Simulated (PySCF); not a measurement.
# AlH3: excited-state calculation

System: AlH3, SMILES [AlH3].
Method: TDA (LRC-wPBEh)/def2-SVPD, RKS (PySCF 2.14.0).

The geometry was optimised with PW6B95/jun-cc-pV(D+d)Z.

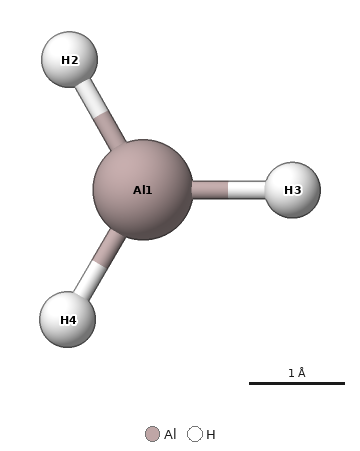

Figure 1. The structure (ball-and-stick view, seen on its broad side; atoms are numbered from 1 in the order of the input). Sticks mark near contacts.

The input (run.py):
```python
from pyscf import gto, dft, tdscf

mol = gto.Mole()
mol.atom = 'mol.xyz'
mol.basis = 'def2-svpd'
mol.verbose = 3
mol.max_memory = 1860
mol.build()

calc0 = dft.RKS(mol)
calc0.xc = 'lrc-wpbeh'
calc0 = calc0.density_fit()
calc0.kernel()

energy = calc0.e_tot
print(f'total energy: {energy:.8f} hartree')

td = calc0.TDA()
td.nstates = 3
td.kernel()
td.analyze()
roots = td.e * 27.211386
osc = td.oscillator_strength()
print('state   eV      nm      f')
for i, (w, f) in enumerate(zip(roots, osc), 1):
    print('%3d %9.4f %8.1f %9.5f' % (i, w, 1239.842 / w, f))
```

File mol.xyz:
```
4

Al    -0.028943     0.015303    -0.017495
H      0.625742     0.702811     1.246771
H     -1.388707    -0.777862     0.129380
H      0.676136     0.120996    -1.428644
```

Run on 1 thread of Intel Xeon @ 2.50GHz (Skylake/Cascade Lake), 189 GiB of memory available, shared host.

Run as:
```bash
OMP_NUM_THREADS=1 python run.py
```

The program's output:
```
converged SCF energy = -244.002682619423
total energy: -244.00268262 hartree
Excitation energies (eV)
[5.33870477 5.3387403  8.21533958]

** Singlet excitation energies and oscillator strengths **
state   eV      nm      f
  1    5.3387    232.2   0.00000
  2    5.3387    232.2   0.00000
  3    8.2153    150.9   0.14217
```

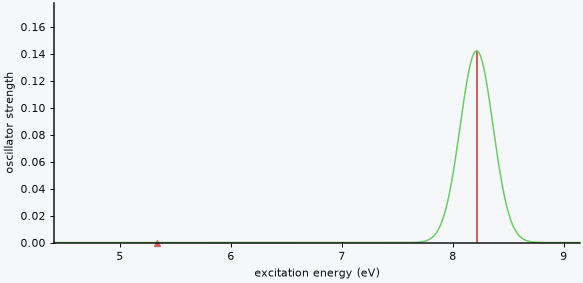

Figure 2. Computed excitations as sticks (degenerate states added up, dark ones marked on the axis), with a Gaussian envelope of 0.35 eV full width at half maximum, scaled to the tallest. Of the 3 states the lowest lies at 5.34 eV (f = 0.000); the strongest line is at 8.22 eV, or 151 nm (f = 0.142).

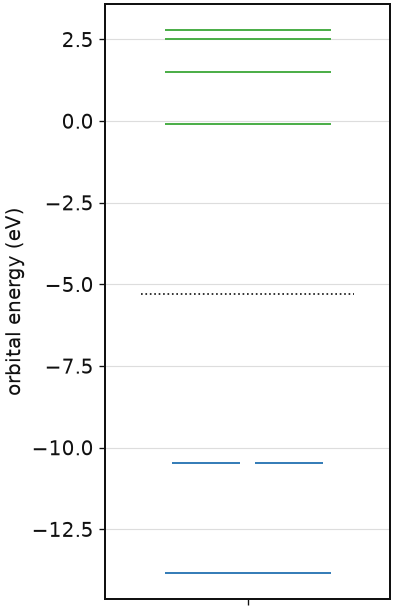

Figure 3. Orbital energies near the frontier; the dotted line parts filled from empty levels, and levels within 0.02 eV of each other stand side by side. Highest filled −10.47 eV, lowest empty −0.10 eV, 10.37 eV apart.

Summary:

```tsv
quantity	value
outcome	converged
total energy	−244.002683 hartree
basis functions	48
HOMO	−10.47 eV
LUMO	−0.10 eV
dipole moment	0.00 D
lowest excitation	5.34 eV
wall time	30 s
peak memory	0.26 GiB
```
